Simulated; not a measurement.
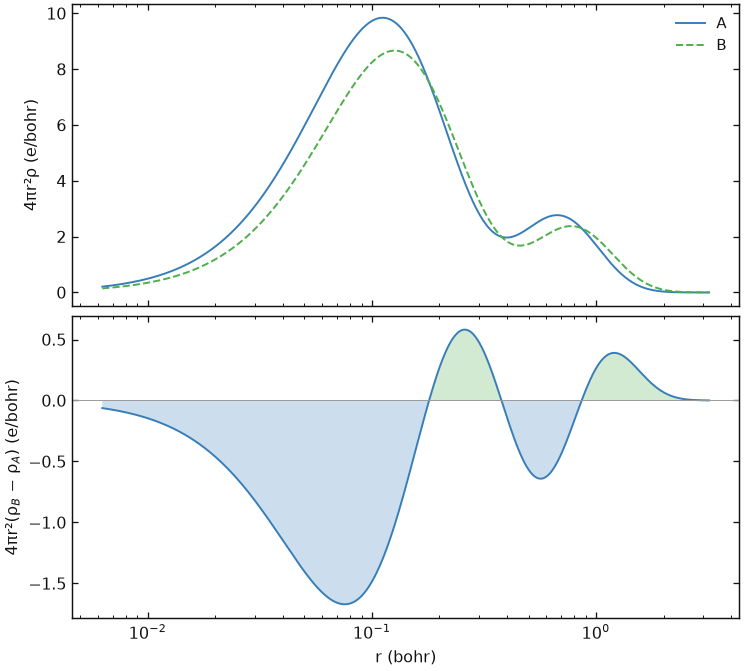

Two nuclei with the same 4 electrons, [He] 2s2, were computed: F⁵⁺; O⁴⁺. Method: scalar-relativistic Kohn-Sham, LB94 model potential, spin-polarised, spherical densities, finite nucleus; computed with the in-house radial solver.

The plot shows both radial densities and the radial density of run B less that of run A; on the logarithmic r axis, areas aren't charges.

> Assign A and B and describe the change of the density.

A is F⁵⁺; B is O⁴⁺. B holds 0.36 electrons more than A where the difference is positive (most at r = 0.26 bohr) and 0.36 electrons fewer where it is negative (most at r = 0.076 bohr), with no net change. The larger nuclear charge draws every shell in.

Two timed runs behind this took 1.4 s of wall time each, on one thread (processor not recorded).
